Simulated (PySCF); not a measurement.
# Geometry relaxation of C₃H₉Al

The run: geometry relaxation of C₃H₉Al. Method and program: PBE0-D3(BJ)/def2-SVP geometry optimisation, gas phase (PySCF 2.14.0).

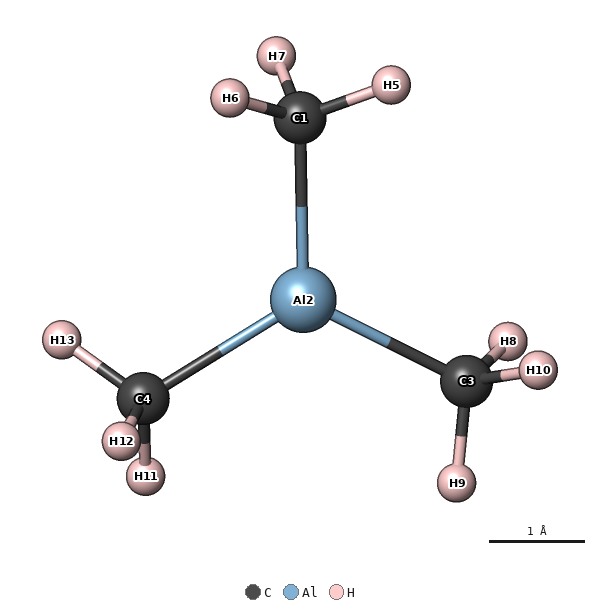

The starting structure (ball-and-stick view, seen at a tilt; atoms are numbered from 1 in the order of the input). Sticks mark near contacts. Bond lengths as drawn: Al–C 1.99 to 2.00 Å and C–H 1.10 Å.

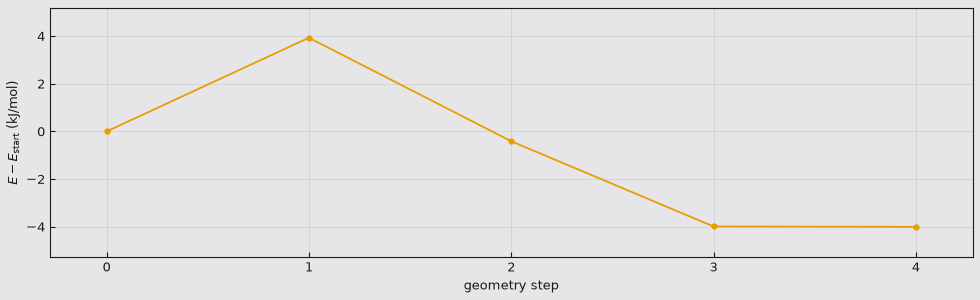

Progress of the relaxation, step by step (steps are counted from 0).

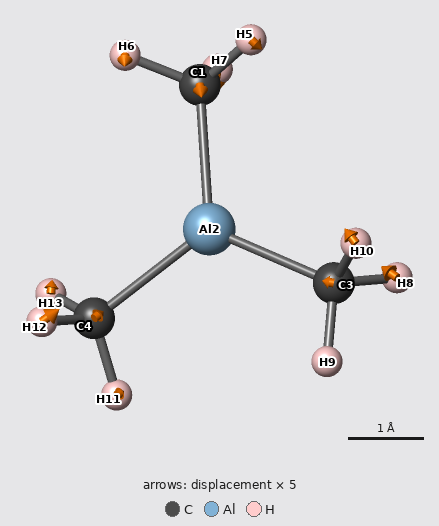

The starting structure with the displacements as orange arrows, magnified 5 times (ball-and-stick view, seen at a tilt). The two geometries are laid on each other by the best rigid fit. The atom that moves furthest after the best rigid fit is H7 (0.080 Å). By element the largest moves are H 0.080 Å, C 0.043 Å, Al 0.009 Å. Distances before and after: Al2–C3 1.995 → 1.963 Å, C1–Al2 1.995 → 1.963 Å, C1–H7 1.095 → 1.106 Å, C1–H5 1.095 → 1.102 Å. Among the angles that change: Al2–C1–H7 112.7° → 110.1°, Al2–C3–H8 112.4° → 110.3°. After 4 geometry steps the energy has fallen by 4.00 kJ/mol. The largest force component goes from 0.57 to 0.012 eV/Å. (Atoms are counted from 1 in the order of the input.)

The input that produced these results follows, with the program's output.

The input:
```
{"job": {"xc": "PBE0", "basis": "def2-SVP", "d3": "d3bj", "grid": 2, "kind": "geom"}, "charge": 0, "multiplicity": 1}
C      0.982317     1.015136     1.400077
Al    -0.003288    -0.002570    -0.004737
C     -1.971800     0.246565    -0.211595
C      0.986492    -1.263328    -1.192519
H      0.464946     1.937225     1.686191
H      1.988454     1.301947     1.075341
H      1.115603     0.440610     2.323021
H     -2.529800    -0.096342     0.666406
H     -2.373874    -0.301244    -1.070636
H     -2.247934     1.297383    -0.349607
H      0.358215    -2.086686    -1.548520
H      1.384494    -0.774025    -2.087975
H      1.846175    -1.714670    -0.685447
```

The first line tells a small driver script what to run in PySCF; the rest is the geometry in Å.

Command:
```bash
OMP_NUM_THREADS=1 python <driver script> task.json out
```

The program's output:
```
step   0  E = -361.75431488  max force = 0.011062
step   1  E = -361.75281789  max force = 0.007352
step   2  E = -361.75447172  max force = 0.005313
step   3  E = -361.75583386  max force = 0.000587
step   4  E = -361.75583993  max force = 0.000230
optimisation converged
```

Trajectory as extended XYZ (Å, eV, eV/Å), 5 frames, from step=0 to step=4:
```
13
Properties=species:S:1:pos:R:3:forces:R:3 step=0 energy=-9843.83631
C     0.9823    1.0151    1.4001   -0.2950  -0.1588  -0.4804
Al   -0.0033   -0.0026   -0.0047    0.0042   0.0127   0.0218
C    -1.9718    0.2466   -0.2116    0.5688  -0.1431  -0.0828
C     0.9865   -1.2633   -1.1925   -0.3109   0.2419   0.4454
H     0.4649    1.9372    1.6862   -0.1826   0.1918   0.0461
H     1.9885    1.3019    1.0753    0.2513   0.0099  -0.1307
H     1.1156    0.4406    2.3230   -0.0057  -0.2529   0.2215
H    -2.5298   -0.0963    0.6664   -0.0749  -0.0945   0.3007
H    -2.3739   -0.3012   -1.0706   -0.0405  -0.1489  -0.2021
H    -2.2479    1.2974   -0.3496    0.0061   0.3140   0.0036
H     0.3582   -2.0867   -1.5485   -0.2192  -0.1557  -0.0776
H     1.3845   -0.7740   -2.0880    0.0777   0.2348  -0.2284
H     1.8462   -1.7147   -0.6855    0.2207  -0.0512   0.1631
13
Properties=species:S:1:pos:R:3:forces:R:3 step=1 energy=-9843.79557
C    -0.0469    1.3296    1.4255    0.3780  -0.0946   0.0822
Al   -0.0003   -0.0065   -0.0122   -0.0284   0.0013  -0.0066
C    -1.6537   -0.4624   -0.9686   -0.1460   0.3183   0.2803
C     1.6985   -0.8745   -0.4717   -0.1676  -0.1954  -0.3221
H    -0.8245    2.1045    1.4661   -0.1131  -0.0488  -0.1515
H     0.9383    1.8332    1.3844   -0.0954   0.0785   0.0999
H    -0.0605    0.8088    2.4024   -0.0110   0.0133  -0.0278
H    -2.3471   -0.8857   -0.2158   -0.0208  -0.0188  -0.0708
H    -1.6669   -1.1253   -1.8429    0.1938  -0.0649  -0.0304
H    -2.1153    0.5003   -1.2614   -0.0573  -0.0877  -0.0563
H     1.4162   -1.8417   -0.9297    0.1781   0.0003   0.0229
H     2.2065   -0.3078   -1.2755   -0.0293   0.0134   0.0325
H     2.4561   -1.0715    0.3000   -0.0810   0.0852   0.1477
13
Properties=species:S:1:pos:R:3:forces:R:3 step=2 energy=-9843.84058
C    -0.0303    1.3231    1.4271    0.2732  -0.0180   0.0689
Al    0.0015   -0.0071   -0.0131    0.0005   0.0032   0.0040
C    -1.6600   -0.4444   -0.9543   -0.1528   0.1840   0.1322
C     1.6897   -0.8856   -0.4870   -0.1048  -0.1693  -0.2071
H    -0.8333    2.0744    1.4386   -0.0778  -0.0515  -0.0922
H     0.9367    1.8587    1.4051   -0.0562   0.0519   0.0652
H    -0.0542    0.8069    2.4052   -0.0208   0.0104  -0.0071
H    -2.3609   -0.8824   -0.2182   -0.0120  -0.0179  -0.0494
H    -1.6316   -1.1144   -1.8250    0.1255  -0.0338  -0.0018
H    -2.1346    0.5037   -1.2690   -0.0322  -0.0562  -0.0376
H     1.4462   -1.8652   -0.9368    0.1049   0.0011   0.0120
H     2.2024   -0.3127   -1.2823   -0.0003   0.0186   0.0232
H     2.4289   -1.0542    0.3102   -0.0471   0.0776   0.0897
13
Properties=species:S:1:pos:R:3:forces:R:3 step=3 energy=-9843.87764
C     0.0151    1.3178    1.4383    0.0302   0.0018  -0.0162
Al    0.0004   -0.0052   -0.0133    0.0096  -0.0033  -0.0021
C    -1.6826   -0.4157   -0.9366   -0.0159   0.0125   0.0157
C     1.6691   -0.9088   -0.5165   -0.0251  -0.0197   0.0022
H    -0.8359    2.0163    1.3984   -0.0090   0.0008   0.0136
H     0.9447    1.9119    1.4526   -0.0062   0.0000  -0.0137
H    -0.0321    0.8088    2.4182   -0.0203  -0.0086   0.0058
H    -2.3982   -0.8839   -0.2367    0.0027  -0.0145   0.0007
H    -1.5658   -1.0991   -1.7924    0.0019   0.0018   0.0021
H    -2.1808    0.5002   -1.2991    0.0101   0.0068  -0.0114
H     1.5027   -1.9101   -0.9466   -0.0057   0.0000   0.0063
H     2.1928   -0.3216   -1.2930    0.0153   0.0133   0.0015
H     2.3711   -1.0098    0.3272    0.0124   0.0091  -0.0046
13
Properties=species:S:1:pos:R:3:forces:R:3 step=4 energy=-9843.87781
C     0.0149    1.3170    1.4370    0.0118   0.0045  -0.0025
Al    0.0014   -0.0059   -0.0136    0.0000  -0.0010  -0.0017
C    -1.6830   -0.4140   -0.9348   -0.0107   0.0025   0.0061
C     1.6696   -0.9097   -0.5169   -0.0071  -0.0054   0.0010
H    -0.8378    2.0139    1.3981   -0.0019  -0.0012   0.0052
H     0.9432    1.9126    1.4505   -0.0025   0.0006  -0.0020
H    -0.0342    0.8072    2.4167   -0.0053  -0.0025  -0.0004
H    -2.3985   -0.8834   -0.2353    0.0030  -0.0030  -0.0029
H    -1.5660   -1.0973   -1.7906   -0.0003  -0.0010  -0.0024
H    -2.1793    0.5026   -1.2985    0.0066   0.0006  -0.0024
H     1.5033   -1.9117   -0.9452   -0.0013   0.0007   0.0025
H     2.1940   -0.3221   -1.2931    0.0029   0.0019   0.0017
H     2.3729   -1.0084    0.3262    0.0047   0.0030  -0.0021
```

Key numbers:

```tsv
quantity	value
outcome	converged
total energy	−361.755840 hartree
dipole moment	0.01 D
point group	C1
hardware	1 CPU thread, shared host
wall time	12 s
peak memory	0.55 GiB
```

Hardware: one thread of AMD EPYC 9R45. The machine was shared with other jobs.
